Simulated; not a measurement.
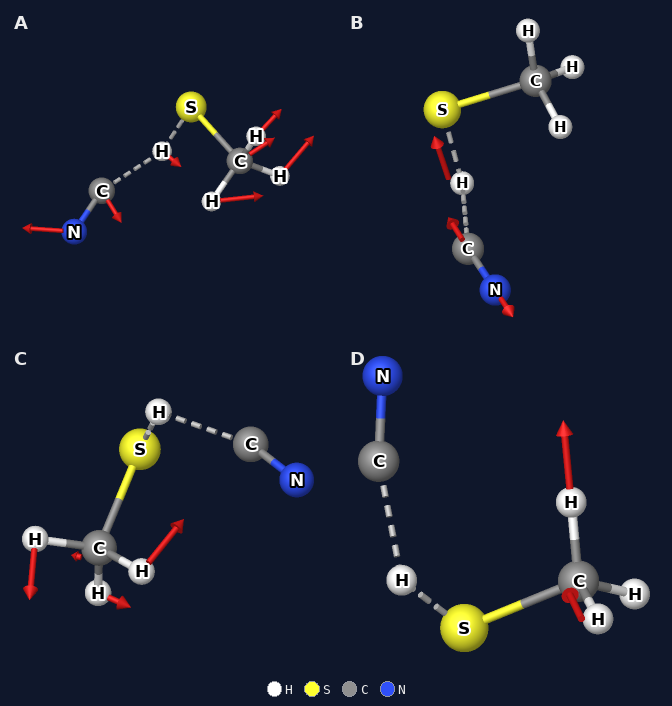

4 normal modes of one molecule or complex, as arrows. Broken sticks mark bonds that form or break. Charge 0, doublet. Harmonic vibrations computed with UKS PBE0-D4/def2-TZVP at a stationary point of the same level. It is a saddle point of order 1.

Match the panels to the wavenumbers 60 cm⁻¹, 949 cm⁻¹, 2225 cm⁻¹, 3171 cm⁻¹.

A: 60 cm⁻¹
B: 2225 cm⁻¹
C: 949 cm⁻¹
D: 3171 cm⁻¹

The PBE0-D4/def2-TZVP vibrational analysis behind this (8 atoms in its input) needed 59 s of wall time on 4 threads (processor not recorded). The program was a development build.
